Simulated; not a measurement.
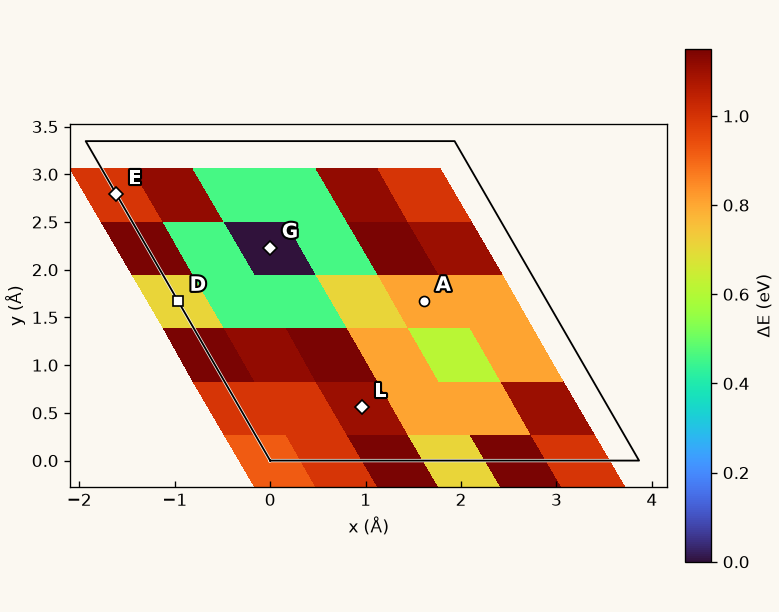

H on a two-dimensional sheet of HfTe₂ of the 1H type (3 atoms of substrate and one adsorbate in a 1 × 1 cell). H is moved over the surface cell; relaxed at each place: the height of the adsorbate's atoms; substrate rigid; the origin of the map has the adsorbate above Te2. Places are given modulo a cell vector. The map is drawn in real space over the plane of the surface. Grid: 6 × 6 points; 10 points were computed and 26 follow by symmetry. Energies are in eV, from the lowest grid point. At some places the adsorbate sinks to or below the level of the top layer. The magnetic moment jumps between some neighbouring points. With one adsorbate in each 1 × 1 cell, its nearest image is 3.9 Å away, so neighbouring adsorbates interact. Theory: DFT PBE+D3(BJ), scalar-relativistic, plane waves, PAW. Settings: cutoff 420 eV, k-mesh 9×9×1, gaussian smearing 0.05 eV, spin-polarised.

In the figure: one coloured cell a grid point, the outline of one cell of the plane, lettered points.

Is E the lowest point of the computed grid?

Answer. No. E lies 1.00 eV above the lowest grid point, which is at a place at or below the level of the top layer, (2/6, 4/6) of the cell vectors.

Rank the lettered points by energy, lowest first.

Answer. G (0.00 eV), D (0.71 eV), A (0.80 eV), E (1.00 eV), L (1.10 eV).

PAW datasets: the set soft_1.

The run behind this (4 atoms in its input) took 82 min of wall time on one thread of Arm Neoverse N1. The command was `dft run input.yaml --threads 1 --pin off --max-ram 3072MiB --backend cpu --events-out ev --progress --plain --runs-dir out`. The host was shared, so the time is rough. The program was a development build.
